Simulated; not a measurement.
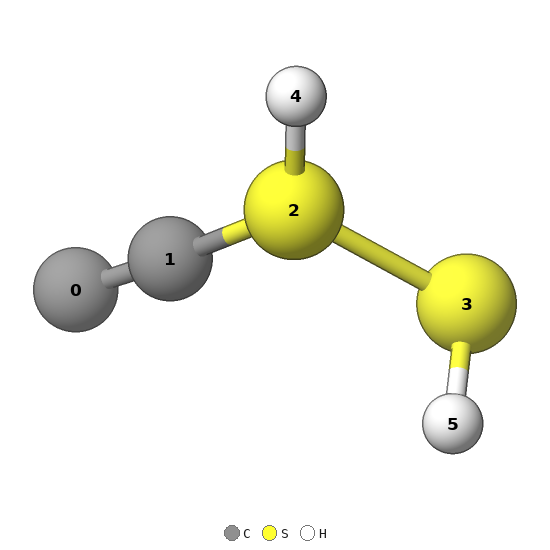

The picture shows the input geometry. Atoms are numbered from 0, in the order of the input.

Input:

```yaml
crystal:
  periodic: [false, false, false]
  atoms:
    - {symbol: C, position_ang: [1.706498, 0.567612, -0.017304]}
    - {symbol: C, position_ang: [0.759008, -0.121413, 0.265477]}
    - {symbol: S, position_ang: [-0.501726, -1.113469, 0.752305]}
    - {symbol: S, position_ang: [-1.961106, -0.785027, -0.656498]}
    - {symbol: H, position_ang: [-0.426334, -2.234503, 1.518595]}
    - {symbol: H, position_ang: [-2.544084, 0.277124, -0.068184]}
basis:
  gaussian: {orbitals: def2-SVP}
hamiltonian: {xc: pbe, dispersion: d4}
relax: {f_tol: 0.03, max_steps: 250}
```

It was started with:

```sh
dft run in.yaml --threads 2 --pin off --events-out ev --progress --plain --max-ram 4352MiB
```

What the program printed (its end):

```
842 factors; their error is unknown
mean field -23751.51129409 eV, -872.8519407052 hartree, gradient 1.3e-5 eV, S^2 0.000000; 1 other end points of the search recorded, 0 dependent functions left out
the calculation of the forces begins
reference -23751.51131850 eV, -872.8519416021 hartree; 23, 23 occupied and 51, 51 virtual orbitals, 842 factors
Total energy: -23751.66516708 eV, -872.8575954334 hartree
Atom 0 at     1.946126     0.445053     0.052542 Å, force     0.017198     0.007160    -0.003942 eV/Å
Atom 1 at     0.854777    -0.161017     0.356307 Å, force    -0.023204    -0.006855     0.008376 eV/Å
Atom 2 at    -0.527622    -0.737821     1.021558 Å, force     0.000407    -0.018107    -0.015748 eV/Å
Atom 3 at    -2.206921    -1.046444    -0.467468 Å, force     0.002756     0.013943     0.009850 eV/Å
Atom 4 at    -0.356783    -2.116865     1.039699 Å, force     0.002541     0.011360     0.005257 eV/Å
Atom 5 at    -2.677321     0.207418    -0.208247 Å, force     0.000302    -0.007502    -0.003794 eV/Å
Dipole moment:    -0.975020    -0.451199     0.360654 e Å
```

Run time: the run behind this (6 atoms in its input) took 13 s (wall time) on 2 threads of Arm Neoverse V1. The host was shared, and the program was a development build.
